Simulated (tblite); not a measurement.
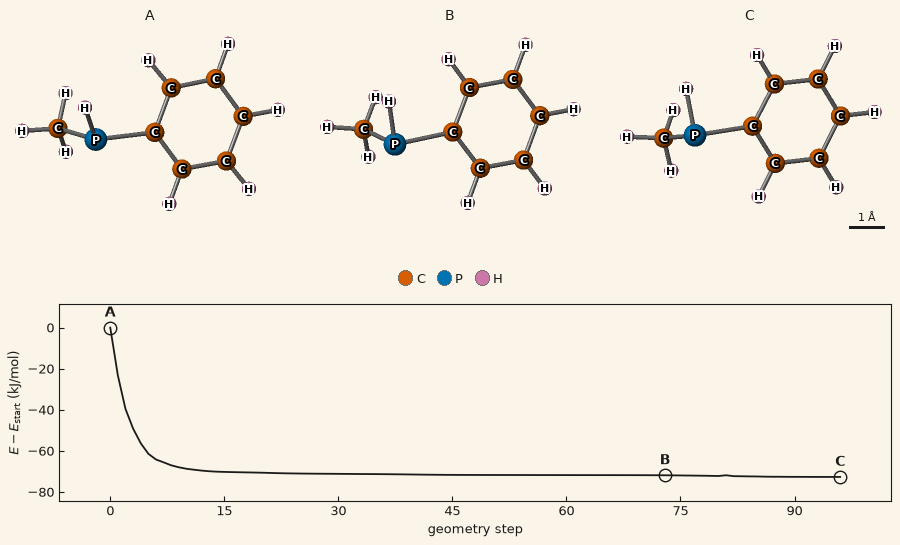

Frames of a relaxation of C7H9P, marked on the history of the run. Style: ball-and-stick. Shown face on.

All numbers below come from tblite, GFN2-xTB geometry optimisation, gas phase. 

What happens along the run?

Over 96 geometry steps the energy falls by 72.7 kJ/mol. The largest move after the best rigid fit is that of an H atom, 0.86 Å. Largest moves by element: H 0.86 Å, C 0.33 Å, P 0.20 Å. Some distances before and after: C–H 1.131 → 1.089 Å, H–P 1.435 → 1.402 Å, C–P 1.878 → 1.857 Å, C–C 1.373 → 1.391 Å. Among the angles between lasting bonds that change: C–P–H 112.3° → 95.1°, C–P–H 109.5° → 95.3°, C–P–C 105.0° → 97.9°. Groups turn about C–P by about 35°. Cost: 0.36 s on 1 thread of AMD EPYC 9R45 96-Core Processor, on a shared host. From step 0 to 73: an H atom moves most (0.43 Å), energy −71.9 kJ/mol. From step 73 to 96: H atoms move most (0.50 Å), energy −0.81 kJ/mol.

```csv
step,"E − E(0), kJ/mol"
0,0.00
1,-23.27
2,-39.55
3,-49.10
4,-56.21
5,-61.36
6,-64.15
7,-65.54
8,-66.98
9,-67.96
10,-68.68
15,-70.22
19,-70.53
24,-70.96
28,-71.11
33,-71.24
37,-71.36
42,-71.58
46,-71.68
51,-71.72
55,-71.74
60,-71.77
64,-71.78
69,-71.80
73,-71.86
78,-72.08
82,-72.30
87,-72.57
91,-72.64
96,-72.67
```
